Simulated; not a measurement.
# Single-point calculation of C2H3Ge

The run: single-point calculation of C2H3Ge, multiplicity 4, SMILES [C]#[C][GeH3]. Method and program: HF/def2-SVPD, UHF.

The geometry is that of the parent species in another charge or spin state. The geometry comes from this level: PBE0-D4/def2-TZVP.

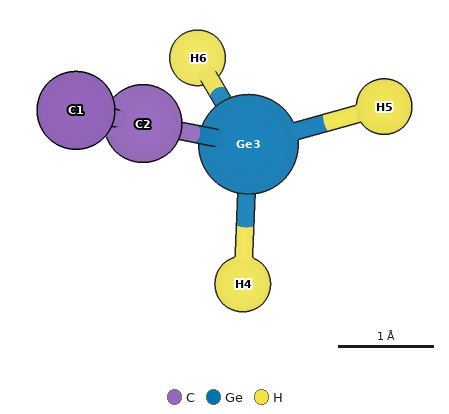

Figure 1. The structure (ball-and-stick view, seen at a tilt; atoms are numbered from 1 in the order of the input). Sticks mark near contacts.

## Input
```yaml
basis:
  gaussian: {orbitals: def2-SVPD}
crystal:
  periodic: [false, false, false]
  atoms:
    - {symbol: C, position_ang: [1.063000, -1.993700, 1.127200]}
    - {symbol: C, position_ang: [0.554800, -1.039400, 0.581600]}
    - {symbol: Ge, position_ang: [-0.244200, 0.461100, -0.277700]}
    - {symbol: H, position_ang: [-1.482100, -0.028100, -1.035900]}
    - {symbol: H, position_ang: [0.783700, 1.059700, -1.242900]}
    - {symbol: H, position_ang: [-0.633000, 1.476400, 0.801400]}
output: {orbitals: {seedname: orbitals}}
hamiltonian: {xc: hf}
accuracy: high
magnetization: {spin_polarized: true, initial_magnetization: 3}
```

Machine: 1 thread of Arm Neoverse V1, 24 GiB of memory available, shared host.

Command:
```bash
dft run job.yaml --threads 1 --pin off --max-ram 3480MiB --events-out events.jsonl --progress --plain --runs-dir runs
```

## What the program printed
```
Functional definition: HF
  name "HF"
  exchange = exact_x
  correlation = 0
2013 factors; integrals over basis functions are off by at most 4.5e-9 eV
mean field evaluation 1: about -58559.9503 eV, gradient 1.6e1 eV
mean field evaluation 2: about -58560.0424 eV, gradient 1.6e1 eV
mean field evaluation 4: about -58563.5768 eV, gradient 4.2e0 eV
mean field evaluation 8: about -58564.0567 eV, gradient 5.7e-1 eV
mean field evaluation 16: about -58564.8934 eV, gradient 2.5e-2 eV
mean field evaluation 32: about -58564.8443 eV, gradient 3.0e0 eV
mean field evaluation 64: about -58564.8984 eV, gradient 4.7e-4 eV
mean field evaluation 96: about -58564.8984 eV, gradient 8.0e-3 eV
mean field evaluation 128: about -58564.8983 eV, gradient 6.4e-3 eV
mean field evaluation 160: about -58564.8840 eV, gradient 3.2e-1 eV
mean field evaluation 192: about -58564.8981 eV, gradient 7.7e-2 eV
mean field evaluation 224: about -58563.5869 eV, gradient 1.6e-1 eV
mean field evaluation 256: about -58564.8855 eV, gradient 7.0e-1 eV
mean field evaluation 288: about -58564.8984 eV, gradient 4.3e-2 eV
mean field -58564.89843289 eV, -2152.2203206950 hartree, gradient 1.8e-8 eV, S^2 3.865382; 4 other end points of the search recorded, 0 dependent functions left out
reference -58564.89843289 eV, -2152.2203206950 hartree; 25, 22 occupied and 77, 80 virtual orbitals, 2013 factors
Total energy: -58564.89843289 eV, -2152.2203206950 hartree
```

## Summary

```json
{"quantity": "outcome", "value": "converged"}
{"quantity": "total energy", "value": "−2152.220321 hartree"}
{"quantity": "basis functions", "value": "102"}
{"quantity": "⟨S²⟩", "value": "3.865"}
{"quantity": "SCF solution under orbital rotations", "value": "stable"}
{"quantity": "HOMO (either spin)", "value": "−6.60 eV"}
{"quantity": "LUMO (either spin)", "value": "0.45 eV"}
{"quantity": "wall time", "value": "64 s"}
{"quantity": "peak memory", "value": "0.45 GiB"}
```
